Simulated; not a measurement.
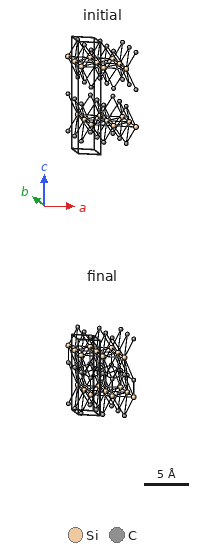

The structure of a crystal of SiC2 (a generated structure, set up in P6_3/mmc) (coarse preliminary run) before (top) and after (bottom) a relaxation, at one scale.

The picture is a ball-and-stick view of the cell of the calculation, repeated 3 × 3 × 1 with one cell outlined, seen slightly off an axis.

All numbers below come from an electronic-structure code, DFT PBE, scalar-relativistic, plane waves, PAW.

Input file:
```yaml
crystal:
  lattice:
    - [2.66343029, 0.0, 0.0]
    - [-1.33171514, 2.30659829, 0.0]
    - [0.0, 0.0, 13.29031146]
  atoms:
    - { symbol: Si, position: [0.33333333, 0.66666667, 0.75] }
    - { symbol: Si, position: [0.66666667, 0.33333333, 0.25] }
    - { symbol: C, position: [0.33333333, 0.66666667, 0.08333333] }
    - { symbol: C, position: [0.33333333, 0.66666667, 0.41666667] }
    - { symbol: C, position: [0.66666667, 0.33333333, 0.58333333] }
    - { symbol: C, position: [0.66666667, 0.33333333, 0.91666667] }
basis:
  ecutwfc: 420
kpoints:
  mp_grid: { grid: [6, 6, 2] }
hamiltonian:
  xc: pbe
scf:
  occupations: { method: gaussian, width: 0.1 }
  lower_state_search: "off"
output:
  forces: true
  stress: true
  eigenvalues: true
relax:
  adjacent_minimum: "off"
  f_tol: 0.04
  max_steps: 70
  cell: { stress_tol: 0.4 }
```

Run as
```bash
dft run input.yaml --threads 1 --pin off --max-ram 2560MiB --backend cpu --events-out ev --progress --plain --runs-dir out
```

Summarise the run.

Answer. After 18 accepted moves (20 points after the start) the energy has fallen by 3270 meV per atom. The largest force component goes from 0.29 to 0.003 eV/Å. The pressure goes from −21.05 to −0.26 GPa. The line search rejected the trial step at point 16 of the run, counted from 0. At 1 point the geometry stayed and the basis and grid were re-selected for the new cell (energy shift of 2.1 meV per atom at most each time). The largest moves relative to the cell, 0.96 Å, are those of C3, C4, C5 and C6. C4 goes along +c. Si stays in place. Cell: a = b 2.663 → 2.561 Å (−3.9 %), c 13.290 → 8.918 Å (−32.9 %). Volume −38.0 %. Some distances before and after: Si1–C3 4.430 → 2.017 Å, C3–C6 2.696 → 1.538 Å, Si1–C5 2.696 → 2.855 Å, Si1–Si1 2.663 → 2.561 Å. New near contacts form: C3–C6 (2.70 → 1.54 Å), C4–C5 (2.70 → 1.54 Å), Si1–C3 (4.43 → 2.02 Å), Si1–C4 (4.43 → 2.02 Å). The space group stays P6_3/mmc (No. 194).

Limits of the set-up: the k-point mesh may be coarse for a cell with partly filled bands.

The PBE cell relaxation behind this (6 atoms in its input) took 17 s of wall time on one thread of Intel Xeon 6975P-C (Granite Rapids), with a peak memory of 0.36 GiB. The host was shared, and the program was a development build.
